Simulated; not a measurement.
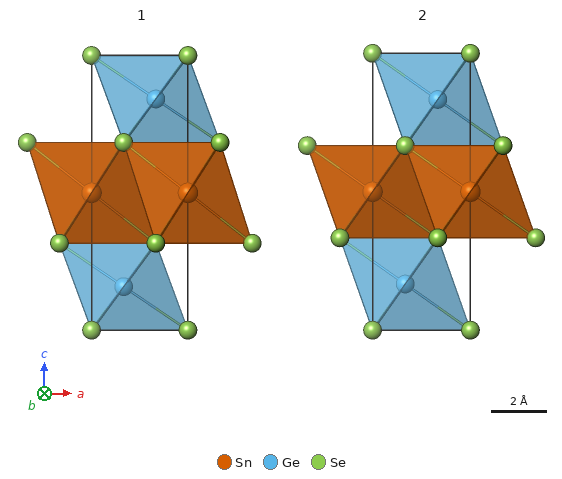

Two geometries of solid SnGe₂Se₃ (a generated structure, set up in P-3m1) (coarse preliminary run), drawn at one scale. One is the start of a relaxation, the other its converged end. Style: polyhedral. Shown: the cell of the calculation, along the b axis.

These are results of DFT PBE, scalar-relativistic, plane waves, PAW, not measurements. (plane-wave cutoff 420 eV; k-point mesh 6 × 6 × 2; occupations gaussian; smearing width 0.1 eV; no spin polarisation; cell and atoms relaxed; force threshold 0.04 eV/Å; at most 70 steps)

Question: Which geometry has the lower energy?

Answer: Structure 1 is the relaxed one. Over 2 accepted moves (3 points after the start) the energy falls by 26.0 meV per atom. Largest force component: 0.67 eV/Å at the start, 0.011 eV/Å at the end. Pressure: −1.62 GPa at the start and −0.08 GPa at the end. At 1 point the geometry stayed and the basis and grid were re-selected for the new cell (energy shift of 0.1 meV per atom at most each time). The largest moves relative to the cell, 0.17 Å, are those of Se atoms. Largest moves by element: Se 0.17 Å, Ge 0.08 Å. Sn stays in place. The drawn cell changes as follows: a = b 4.148 → 4.084 Å (−1.5 %), c 10.161 → 10.082 Å (−0.8 %); the volume changes by −3.8 %. Some distances before and after: Ge–Se 2.933 → 2.848 Å, Se–Sn 2.933 → 2.996 Å. Among the angles between lasting bonds that change: Se–Sn–Se 90.0° → 85.9°, Se–Sn–Se 90.0° → 94.1°, Sn–Se–Sn 90.0° → 85.9°. The space group stays P-3m1 (No. 164). The run took 15 s on 1 thread of Intel(R) Xeon(R) 6975P-C (Granite Rapids) (shared host), peak memory 0.53 GiB.
